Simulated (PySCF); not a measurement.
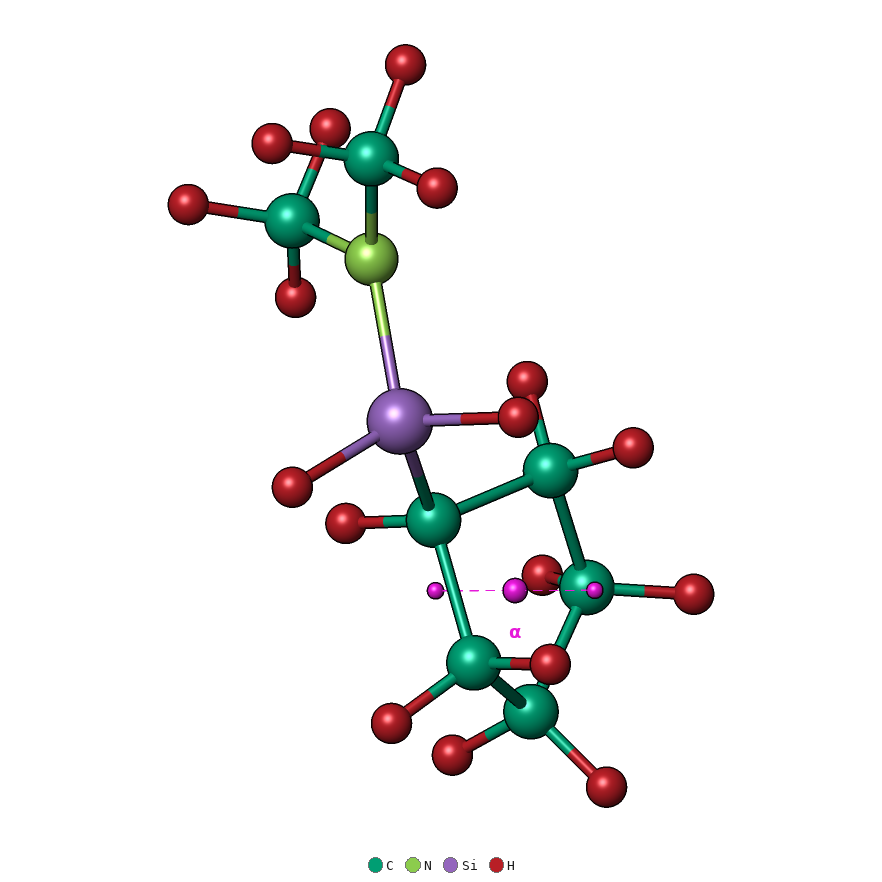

The small points mark where nucleus-independent chemical shifts (NICS) were computed: at the centre of each lettered ring and 1 Å above and below it. Computed geometry: GFN2-xTB optimisation. No frequency run is at hand to confirm it as a minimum. Method: GIAO PBE0/pcSseg-1 NMR shielding, non-relativistic, gas phase (PySCF 2.14.0).

Give NICS(0), NICS(1) and the out-of-plane component NICS(1)zz for each ring (means of the two sides).

```tsv
ring	members	NICS(0)	NICS(1)	NICS(1)zz
α	C5	−5.7	−4.2	−4.6
```

Values in ppm.

What do the values say about the ring currents?

Answer. Ring α: weak, as in a non-aromatic ring. NICS is one index among several.

The geometry is semi-empirical. Around Si such bond lengths and angles can be off by a tenth of an ångström or more and by several degrees, and values that hang on the shape move with them.

Cost: the PBE0/pcSseg-1 NMR shielding run behind this (26 atoms in its input) took 1.9 min (wall time) on one thread of Arm Neoverse N1, with a peak memory of 1.2 GiB. The host was shared, so the time is rough.
